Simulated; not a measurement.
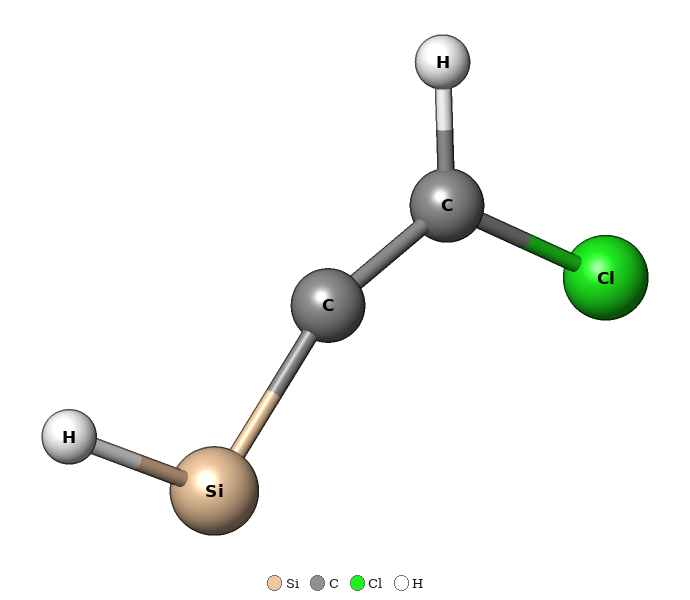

State: charge +1, singlet. Computed geometry: PBE0-D4/def2-TZVP optimisation. No frequency run is at hand to confirm it as a minimum. Level of theory: RKS PBE0-D4/def2-TZVPP.

What does the calculation give?

The species is C2H2ClSi(+).
- HOMO energy (Kohn–Sham orbital): −13.49 eV
- LUMO energy (Kohn–Sham orbital): −9.30 eV
- HOMO–LUMO gap: 4.19 eV

The PBE0-D4/def2-TZVPP run behind this (6 atoms in its input) took 2.8 s of wall time on 2 threads of Arm Neoverse V1. The host was shared, so the time is rough. The program was a development build.
